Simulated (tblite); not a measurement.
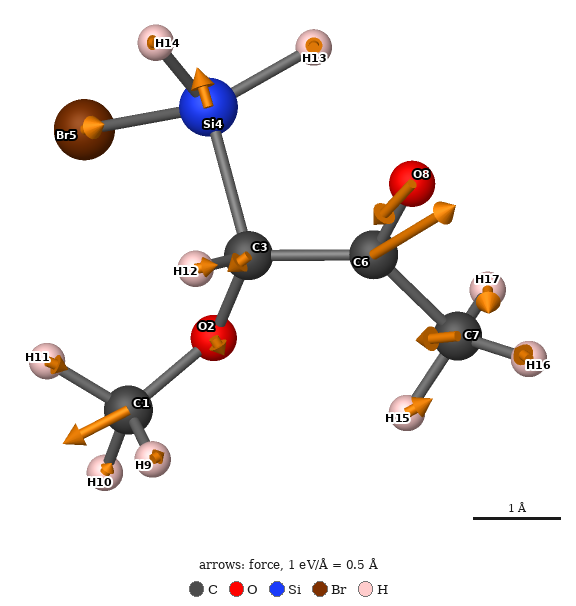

Starting geometry of C₄H₉BrO₂Si with the computed forces as orange arrows. Style: ball-and-stick. Shown face on.

These are results of GFN2-xTB geometry optimisation, gas phase (tblite), not measurements. 

> What follows when this structure is relaxed?

It isn't relaxed: the largest force vector, on C6, is 3.12 eV/Å. The final displacements have little in common with the starting forces (cosine between the two patterns 0.10). The energy falls by 43.2 kJ/mol in 190 geometry steps. The largest moves after the best rigid fit, 1.41 Å, are those of Br5 and H14. By element the largest moves are Br 1.41 Å, H 1.40 Å, O 0.74 Å, C 0.42 Å, Si 0.30 Å. Near-neighbour distances that change, for instance: Si4–Br5 2.241 → 2.203 Å, C6–O8 1.245 → 1.210 Å, C7–H17 1.121 → 1.088 Å, C3–C6 1.465 → 1.496 Å. Among the angles between lasting bonds that change: H13–Si4–H14 108.2° → 116.1°, C3–C6–C7 122.7° → 116.0°, Br5–Si4–H13 112.4° → 106.3°. Among other motions, groups turn about C3–Si4 by about 55°, C6–C7 by about 50°, O2–C3 by about 35°.

The GFN2-xTB geometry optimisation behind this (17 atoms in its input) took 6 s (wall time) on one thread of Intel Xeon at 2.5 GHz, with a peak memory of 0.18 GiB. The host was shared with other jobs, which can slow a run.
